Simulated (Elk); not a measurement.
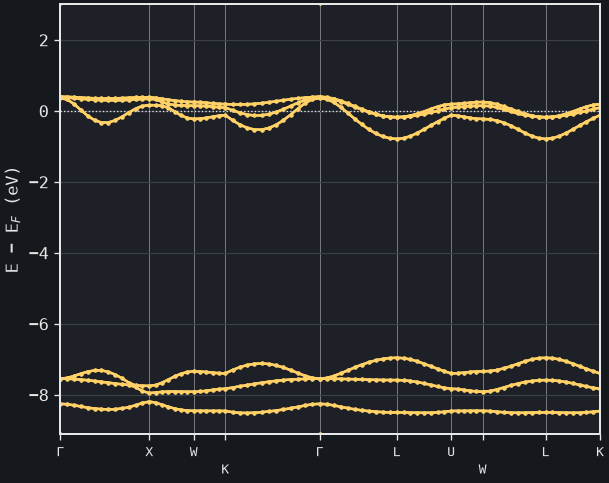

Band structure. Energies are counted from the Fermi level. The path runs straight from each named point to the next.

What lattice type does the k path imply?

A face-centred cubic lattice: the path Γ–X–W–K–Γ–L–U–W–L–K runs through the special points of its Brillouin zone.

System: rocksalt CsC, space group Fm-3m, 2 atoms in the primitive cell.

```xyz
2
Lattice="0.0000 3.4074 3.4074 3.4074 0.0000 3.4074 3.4074 3.4074 0.0000" Properties=species:S:1:pos:R:3 pbc="T T T"
Cs    0.0000    0.0000    0.0000
C     3.4074    3.4074    3.4074
```

Computed with Elk 11.2.3 (patched build): PBE, all-electron APW+lo, spin-orbit coupling, no magnetisation, 6×6×6 k mesh, Fermi-Dirac smearing of 0.05 eV.

Metal, semiconductor or insulator?

A metal: 6 spinor bands cross the Fermi level along this path (the two partners of a degenerate pair count as two).

Which levels at K lie nearest to the Fermi level?

At K the nearest levels lie 0.12 eV below and 0.09 eV above the Fermi level.

The k mesh is thin for a metal, so its Fermi level is uncertain. The cell was built by a generator and needn't be a form met in nature. Bands are joined in order of energy, so crossings between the computed points show as kinks or gaps.

Cost: the Elk run behind this (2 atoms in its input) took 4 min on 2 threads of Arm Neoverse V1. Launch command: `OMP_NUM_THREADS=2 elk`. The host was shared with other jobs, which can slow a run.
